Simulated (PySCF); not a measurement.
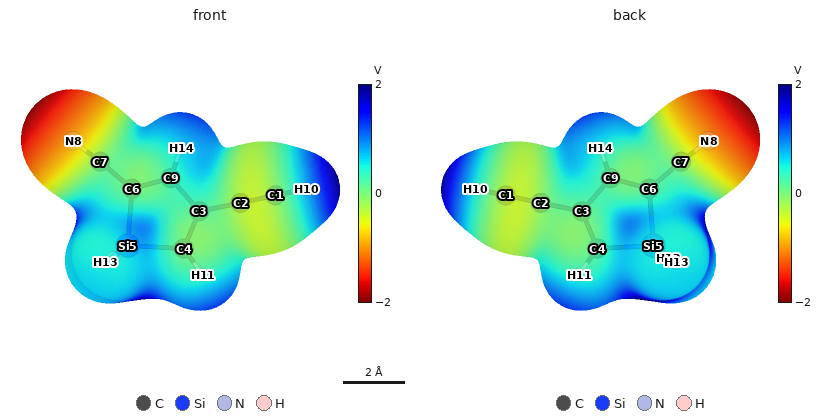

C$_{7}$H$_{5}$NSi (SMILES C#CC1=C[SiH2]C(C#N)=C1). The molecular electrostatic potential painted on the density surface at 0.002 e/bohr³, seen from the front and from behind; red is negative and blue positive.

Geometry: GFN2-xTB.

All numbers below come from PBE0/pcSseg-1, SCF density, gas phase, non-relativistic (PySCF).

```yaml
atoms:
  - { symbol: C, position_ang: [3.4267, 0.6289, -0.2266] }
  - { symbol: C, position_ang: [2.2742, 0.3169, -0.0932] }
  - { symbol: C, position_ang: [0.9164, -0.0358, 0.0549] }
  - { symbol: C, position_ang: [0.4768, -1.1509, 0.6819] }
  - { symbol: Si, position_ang: [-1.4026, -1.2184, 0.6466] }
  - { symbol: C, position_ang: [-1.3862, 0.4325, -0.3076] }
  - { symbol: C, position_ang: [-2.5085, 1.1239, -0.7521] }
  - { symbol: N, position_ang: [-3.4690, 1.6546, -1.0970] }
  - { symbol: C, position_ang: [-0.1152, 0.8396, -0.4922] }
  - { symbol: H, position_ang: [4.4351, 0.8957, -0.3392] }
  - { symbol: H, position_ang: [1.1625, -1.8577, 1.1178] }
  - { symbol: H, position_ang: [-1.9464, -2.3034, -0.1661] }
  - { symbol: H, position_ang: [-2.0295, -1.0741, 1.9578] }
  - { symbol: H, position_ang: [0.1649, 1.7477, -1.0071] }
```

Question: Describe the electrostatic potential map.

Answer: The most negative region (about −1.9 V) lies over N8, the most positive (about +1.9 V) over Si5 and H10. N8 is a likely acceptor of a hydrogen bond.

Question: What dipole moment does the calculation give?

Answer: Its dipole moment is 4.69 D.

Timing: the PBE0/pcSseg-1 NMR shielding run behind this (14 atoms in its input) took 62 s on one thread of Arm Neoverse N1, with a peak memory of 0.82 GiB. The host was shared with other jobs.
